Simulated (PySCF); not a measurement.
# Run report: Co2O2, frequency calculation

- system: Co2O2, multiplicity 7
- method: UKS-based PBE0, Co def2-TZVP, O def2-TZVP; non-relativistic Hamiltonian; density fitting (PySCF 2.14.0)

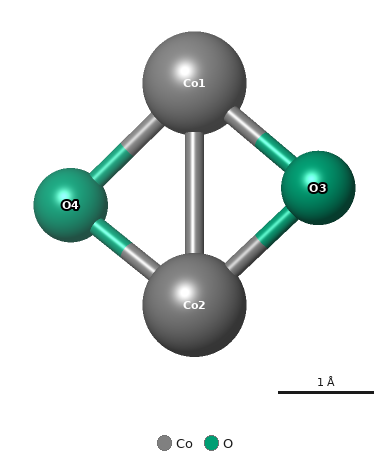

Fig. 1: The input geometry (ball-and-stick view, seen at a tilt; atoms are numbered from 1 in the order of the input). Sticks mark near contacts.

**Summary**

- outcome: converged
- total energy: −2915.425696 hartree
- ⟨S²⟩: 12.033
- zero-point energy: 0.006259 hartree
- dipole moment: 0.80 D
- wavenumbers, lowest and highest: 188 and 691 cm⁻¹
- hardware: 4 threads of Arm Neoverse V1, 24 GiB of memory available, shared host
- wall time: 3.3 min (CPU time 11 min)
- peak memory: 1.7 GiB

**Input**
```python
from pyscf import gto, scf, dft
mol = gto.M(atom='''
Co     1.193506     0.000001    -0.000009
Co    -1.182449    -0.000001     0.000009
O     -0.020370     1.387514     0.000018
O     -0.020369    -1.387514    -0.000018''',
    basis={'Co': 'def2-TZVP', 'O': 'def2-TZVP'},
    charge=0, spin=6)
mf = dft.UKS(mol, xc='PBE0')
mf.grids.atom_grid = (75, 302)
aux = {'Co': 'def2-universal-JKFIT', 'O': 'def2-universal-JKFIT'}
mf = mf.density_fit(auxbasis=aux)
mf.conv_tol = 1e-09
mf.diis_space = 10
mf.max_cycle = 60
mf.verbose = 4
mf.kernel()
```

The script is an equivalent of the set-up of the self-consistent field. The run itself was carried out by a driver, which started from the orbitals of the step before it where there was one and computed the further properties.

Run as:
```bash
OMP_NUM_THREADS=4 python axn.py task.json out
```

**The program's output**
```
init E= -2915.425696206
  alpha nocc = 38  HOMO = -0.216995271091013  LUMO = -0.00462615417476638
  beta  nocc = 32  HOMO = -0.229701179369381  LUMO = -0.0876705556588595
  HOMO = -0.216995271091  LUMO = -0.0876705556589  gap/eV = 3.51910
cycle= 1 E= -2915.42569620606  delta_E= -6.41e-11  |g|= 7.09e-06  |ddm|= 1.16e-05
  alpha nocc = 38  HOMO = -0.216995459423809  LUMO = -0.00462553909035258
  beta  nocc = 32  HOMO = -0.229700688226366  LUMO = -0.08766978033069
  HOMO = -0.216995459424  LUMO = -0.0876697803307  gap/eV = 3.51913
Extra cycle  E= -2915.42569620602  delta_E= 4.41e-11  |g|= 2.21e-05  |ddm|= 1.54e-05
converged SCF energy = -2915.42569620602  <S^2> = 12.03306  2S+1 = 7.0094394
```

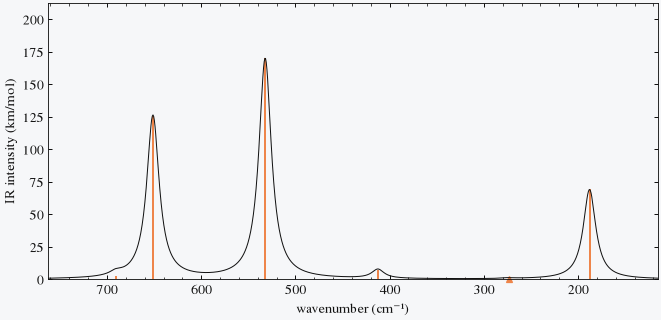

Fig. 2: Harmonic infrared spectrum, unscaled: sticks (degenerate modes added up, dark ones marked on the axis) with a Lorentzian envelope of 16 cm⁻¹ full width, scaled to the tallest stick. 6 modes from 188 to 691 cm⁻¹, none imaginary. The strongest line is at 532 cm⁻¹ (170 km/mol). All modes, in cm⁻¹ (km/mol): 188 (69), 273 (0.6), 412 (7.0), 532 (170), 651 (126), 691 (2.9).

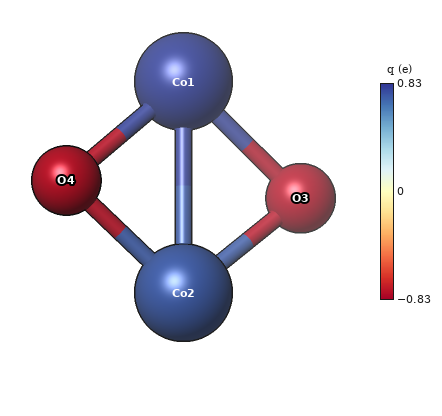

Fig. 3: Mulliken charges, as the colour of each atom (ball-and-stick view, seen at a tilt; atoms are numbered from 1 in the order of the input). By element: Co +0.73 to +0.79 and O −0.76 e.
